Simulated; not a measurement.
# Calculations on CH5ClFGa

### Relaxation

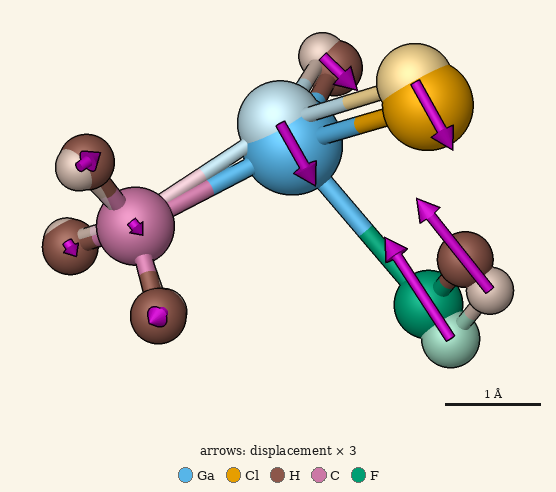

A relaxation of CH5ClFGa. The starting structure is drawn faded, the final one solid; purple arrows show the displacements, magnified 3 times. The two geometries are superimposed by the best rigid fit.

The picture is a ball-and-stick view, seen at a tilt.

The run was meant to prepare an end point of a later path (reaction) calculation, from a guessed geometry; whether the relaxed structure still is that end point isn't judged here.

All numbers below come from an electronic-structure code, RKS PBE-D4/def2-SVP. Settings: no spin polarisation; force threshold 0.03 eV/Å; at most 50 steps.

Q: What happened in the run?

A: The largest move after the best rigid fit is that of the F atom, 0.43 Å. Largest moves by element: F 0.43 Å, H 0.42 Å, Cl 0.28 Å, Ga 0.26 Å, C 0.07 Å. Near-neighbour distances that change, for instance: F–Ga 2.891 → 2.213 Å, Ga–H 2.889 → 2.293 Å, Cl–H 2.565 → 1.976 Å, Cl–Ga 2.235 → 2.291 Å. Over 7 accepted moves (8 points after the start) the energy falls by 0.281 eV. Largest force component: 0.48 eV/Å at the start, 0.028 eV/Å at the end. The line search rejected the trial step at point 6 of the run, counted from 0. Cost: 9.8 s on 2 threads of Intel(R) Xeon(R) 6975P-C (Granite Rapids), with other jobs on the host, peak memory 0.17 GiB.

Limits of the set-up: the start holds two separate molecules, 2.6 Å apart at their closest, whose relative position is a soft coordinate.

### Relaxation

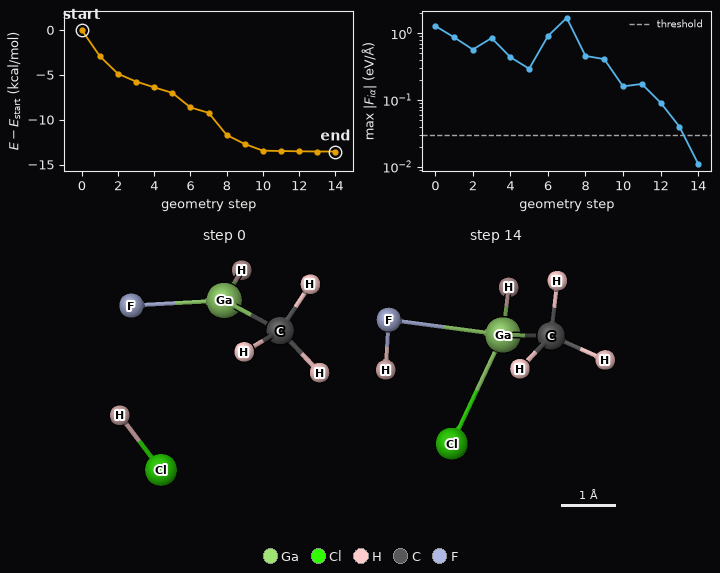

First and last geometry of a relaxation of CH$_{5}$ClFGa, with the history of the run. Style: ball-and-stick. Shown from a free direction.

The run was meant to prepare an end point of a later path (reaction) calculation, from a guessed geometry; whether the relaxed structure still is that end point isn't judged here.

Theory: RKS PBE-D4/def2-SVP. Set-up: no spin polarisation; force threshold 0.03 eV/Å; at most 50 steps.

Read the history and describe the run.

It converged. The atom that moves furthest after the best rigid fit is an H atom (0.89 Å). Largest moves by element: H 0.89 Å, Ga 0.69 Å, Cl 0.61 Å, F 0.37 Å, C 0.10 Å. Near-neighbour distances that change, for instance: Cl–Ga 3.434 → 2.290 Å, F–H 2.113 → 0.986 Å, Cl–H 1.341 → 1.976 Å, Ga–H 2.901 → 2.288 Å. New bonds form, among them: Cl–Ga (3.43 → 2.29 Å), F–H (2.11 → 0.99 Å). Bonds break, among them: Cl–H (1.34 → 1.98 Å). Bond angles that change, for instance: C–Ga–F 113.6° → 103.0°, H–Ga–F 110.5° → 101.0°. After 14 geometry steps the energy has fallen by 13.5 kcal/mol. The largest force component goes from 1.3 to 0.011 eV/Å. The run took 16 s on 2 threads of Intel(R) Xeon(R) 6975P-C (Granite Rapids) (shared host), peak memory 0.17 GiB.

| step | E − E(0), kcal/mol | largest force component, eV/Å |
| --- | --- | --- |
| 0 | 0.00 | 1.2908 |
| 1 | -2.93 | 0.8739 |
| 2 | -4.88 | 0.5732 |
| 3 | -5.74 | 0.8513 |
| 4 | -6.39 | 0.4397 |
| 5 | -7.00 | 0.2952 |
| 6 | -8.63 | 0.9119 |
| 7 | -9.22 | 1.7087 |
| 8 | -11.69 | 0.4592 |
| 9 | -12.71 | 0.4112 |
| 10 | -13.45 | 0.1605 |
| 11 | -13.48 | 0.1745 |
| 12 | -13.52 | 0.0916 |
| 13 | -13.54 | 0.0401 |
| 14 | -13.54 | 0.0111 |

### Path

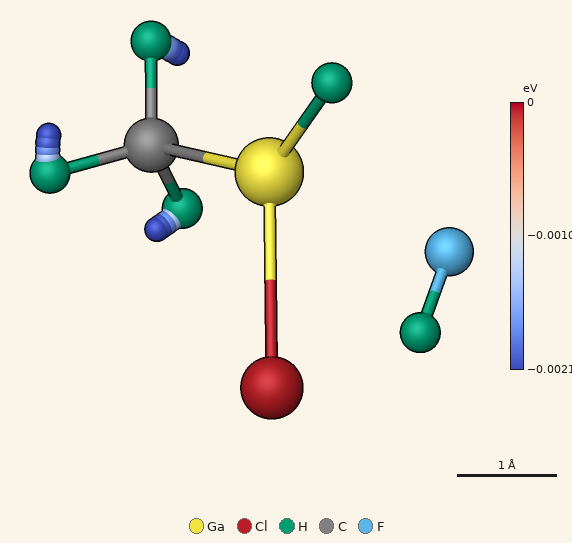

A nudged-elastic-band calculation for CH5ClFGa. Images are numbered from 0 (start) to 6 (end). The start is drawn whole; smaller spheres mark the moving atoms (H) in the later images, joined by lines and coloured by the energy of the image relative to the start. A ball-and-stick model, seen from a free direction.

Level of theory: RKS PBE-D4/def2-SVP. Run with 5 movable images; climbing image; force threshold 0.05 eV/Å; iteration limit 60; starting path through a guess of the saddle point.

Q: Describe the path and its energy.

A: No bond forms or breaks between the ends. No barrier shows: the energy is highest at the start, and the end lies 0.002 eV below the start. The band converged in 23 iterations. The largest component of the band force went from 1.7 to 0.026 eV/Å.
